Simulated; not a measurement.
Input file:

```
crystal:
  periodic: [false, false, false]
  atoms:
    - {symbol: Cl, position_ang: [-2.319811, -1.619687, 0.726000]}
    - {symbol: C, position_ang: [-0.474505, -0.126403, 0.728954]}
    - {symbol: Si, position_ang: [0.211585, 0.088090, -0.975105]}
    - {symbol: O, position_ang: [1.004112, 1.107244, 0.655056]}
    - {symbol: H, position_ang: [-1.147567, 0.597174, 1.158372]}
    - {symbol: H, position_ang: [-0.039970, -0.814704, 1.436814]}
    - {symbol: H, position_ang: [0.019835, 1.437312, -1.588532]}
    - {symbol: H, position_ang: [1.581469, -0.491410, -1.187365]}
    - {symbol: H, position_ang: [-0.582124, -0.771828, -1.939752]}
    - {symbol: H, position_ang: [1.746876, 0.594312, 0.985758]}
basis:
  gaussian: {orbitals: "def2-TZVPPD.json"}
total_charge: -1
hamiltonian: {xc: pbe0, dispersion: d4}
output: {orbitals: {seedname: orbitals}}
```

Command:

```sh
dft run in.yaml --threads 8 --pin off --events-out ev --progress --plain --max-ram 19148MiB
```

A transition-state structure; geometry: PBE0-D4/def2-TZVPD.

All numbers below come from an electronic-structure code, RKS PBE0-D4/def2-TZVPPD.

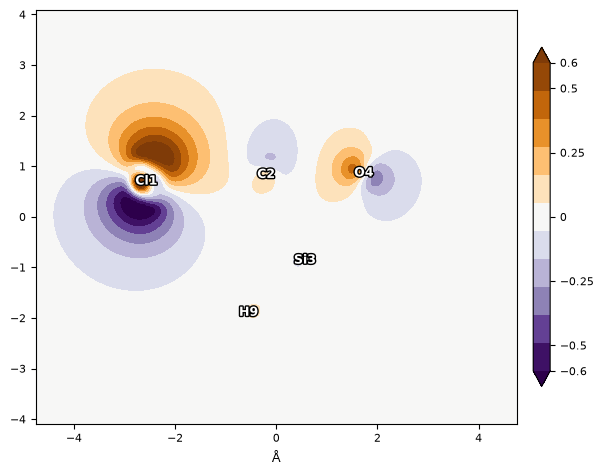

Cl···CH5Si···OH (charge −1). The HOMO−1 on the plane of atoms C2, Si3 and H9 (values in Å⁻³ᐟ²; the overall sign is arbitrary).

Q: Where does this orbital lie, and at what energy?

A: By Hirshfeld shares it lies mainly on Cl1 (about 90 %); largely a lone pair of Cl1. Its energy is −2.65 eV.

The PBE0-D4/def2-TZVPPD run behind this (10 atoms in its input) took 2 s of wall time on 8 threads of virtual AMD Turin. The host was shared, and the program was a development build.
